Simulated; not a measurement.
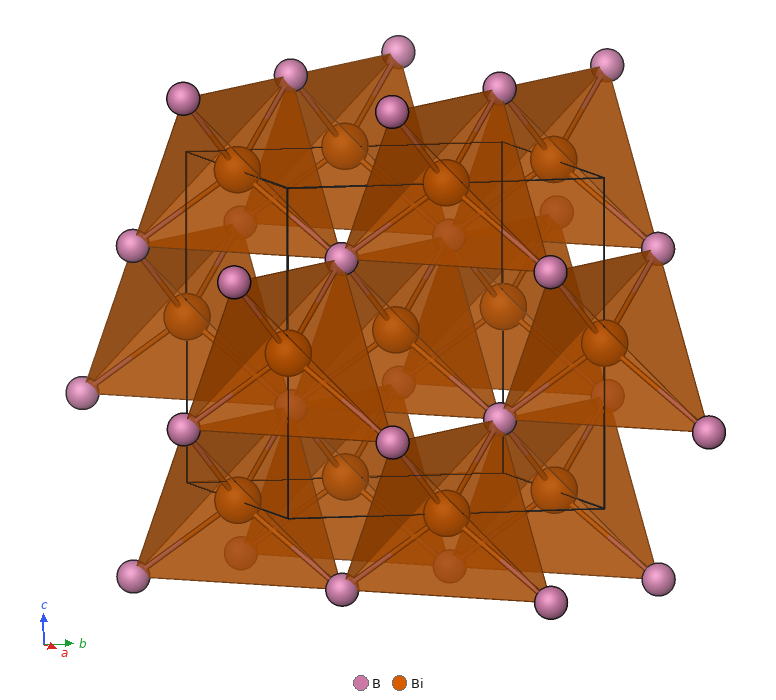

View slightly off an axis, drawn as a polyhedral model. One drawn cell (a repeat of the simulation cell) is framed, with atoms on its boundary repeated. Some atoms of the next cells are drawn as well.

BiB, a = 5.476 Å, b = 5.476 Å, c = 5.476 Å, α = 90.29°, β = 90.29°, γ = 90.29°. Strictly the space group is R3m (No. 160, within 0.01 Å). It is a distorted form of a face-centred cubic structure, space group F-43m (No. 216) within 0.25 Å: zinc blende (sphalerite type). The structure was taken from a structure type filled with these elements by a generator (whether the compound takes this form wasn't checked). The cell was then strained or its atoms displaced on purpose. It was run through an electronic-structure code as a DFT input.

This one geometry was computed with an electronic-structure code (DFT, plane waves, PAW) at three levels of theory: PBE, r2SCAN and HSE06. It was relaxed with r2SCAN and then strained.

### Which level gives the highest pressure at this volume, and what does that say about its equilibrium volume?

Highest: PBE (1.9 GPa), which points to the largest equilibrium volume. Lowest, with the smallest volume: HSE06 (-1.2 GPa). Levels within 0.5 GPa of each other can't be told apart.

### How does the band gap change with the level of theory?

PBE: a gap of 0.31 eV, direct; r2SCAN: a gap of 0.41 eV, direct; HSE06: a gap of 0.86 eV, indirect.

### Collect the results in a table.

| level | cutoff (eV) | k-mesh of the run's cell | gap (eV) | pressure (GPa) |
| --- | --- | --- | --- | --- |
| PBE | 420 | 8×8×8 | 0.31 | 1.9 |
| r2SCAN | 500 | 8×8×8 | 0.41 | 0.6 |
| HSE06 | 420 | 6×6×6 | 0.86 | -1.2 |

Gaps are taken on the k-mesh, the band path or extra points of each run.

Wall times with 2 atoms in the input: PBE single point, 2.4 s; r2SCAN single point, 5.1 s; HSE06 single point, 58 s. They ran on 4 threads of Arm Neoverse N1. Launch command: `dft run input.yaml --threads 4 --pin off --max-ram 3686MiB --backend cpu --events-out ev --progress --plain --runs-dir out`. This isn't a like-for-like benchmark. The hosts were shared with other jobs. The program was a development build.
